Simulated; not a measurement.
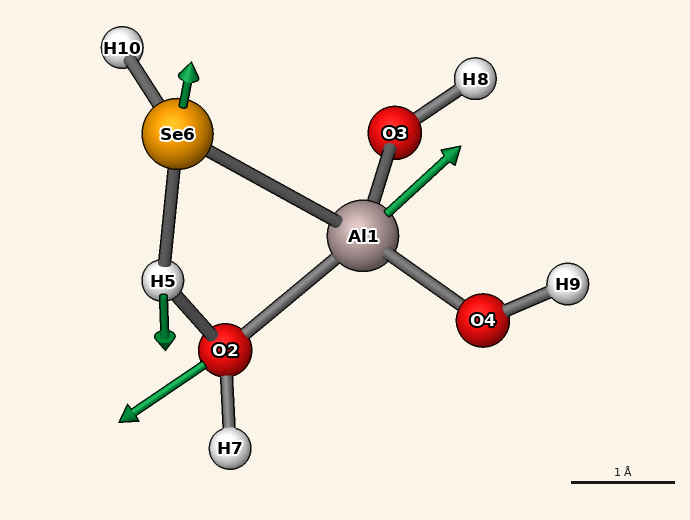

Arrows show the forces on the atoms, 0.9 Å of arrow for 1 eV/Å; forces under a tenth of the largest aren't drawn. Level of theory: PBE0-D4/def2-SVP.

Question: Along which bond is the force strongest?

Answer: Al1–O2, now 1.769 Å: the forces push its atoms apart, so a first step downhill lengthens it.

List the force components in the frame of the picture (x right, y up, z towards the viewer), in eV/Å.

```
atom     Fx     Fy     Fz
 Al1   0.81   0.75   0.24
  O2  −0.94  −0.64  −0.08
  O3   0.00   0.00   0.00
  O4   0.00   0.00   0.00
  H5   0.02  −0.60  −0.45
 Se6   0.09   0.49   0.29
  H7   0.00   0.00   0.00
  H8   0.00   0.01   0.00
  H9   0.00   0.00   0.00
 H10   0.00   0.00   0.00
```

Time and hardware: the PBE0-D4/def2-SVP run behind this (10 atoms in its input) took 38 s of wall time on 8 threads of Arm Neoverse V2. The host was shared, so the time is rough. The program was a development build.
